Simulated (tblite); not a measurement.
## Relaxed scan of C5H8F2SSi

C5H8F2SSi, computed with GFN2-xTB relaxed scan under a harmonic restraint, gas phase (tblite 0.8.0).

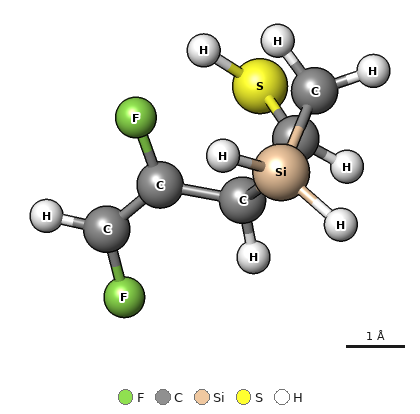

*The input geometry (ball-and-stick view, seen at a tilt).*

Bond lengths as drawn: C–C 1.33 to 1.55 Å, C–F 1.34 to 1.36 Å, C–H 1.08 to 1.09 Å, C–S 1.82 Å, C–Si 1.91 to 1.94 Å, H–S 1.33 Å and H–Si 1.46 Å.

Summary:

```tsv
quantity	value
outcome	converged
hardware	1 CPU thread, shared host
wall time	1.4 s
peak memory	0.19 GiB
```

Input:
```
{"job": {"xc": "GFN2-xTB", "basis": "xTB", "coordinate": [["t", [7, 4, 5, 6], 1.0]], "kind": "drive"}, "charge": 0, "multiplicity": 1}
F      3.261012     0.598031    -0.425448
C      2.543204     0.337314     0.678360
C      1.222511     0.225106     0.626898
F      0.592428    -0.026641     1.805956
C      0.334610     0.383917    -0.536744
Si    -1.243570     1.436491    -0.124457
C     -1.886915    -0.361711    -0.141522
C     -0.594301    -0.822193    -0.827741
S      0.012722    -2.477396    -0.360169
H      3.142915     0.241875     1.569462
H      0.952075     0.653387    -1.391766
H     -1.651005     2.261691    -1.256358
H     -1.207439     2.138127     1.150860
H     -2.791915    -0.619598    -0.685539
H     -1.973861    -0.784101     0.859268
H     -0.736626    -0.906443    -1.905532
H      0.017156    -2.265825     0.954563
```

The first line tells a small driver script what to run in tblite; the rest is the geometry in Å.

Launched with:
```bash
OMP_NUM_THREADS=1 python <driver script> task.json out
```

The program's output:
```
point  coordinate     E/eV
  0      7.500     -793.85174
  1      0.400     -793.82662
  2     -6.700     -793.81017
  3    -13.500     -793.79652
```

Hardware: one thread of Arm Neoverse V2. The machine was shared with other jobs.
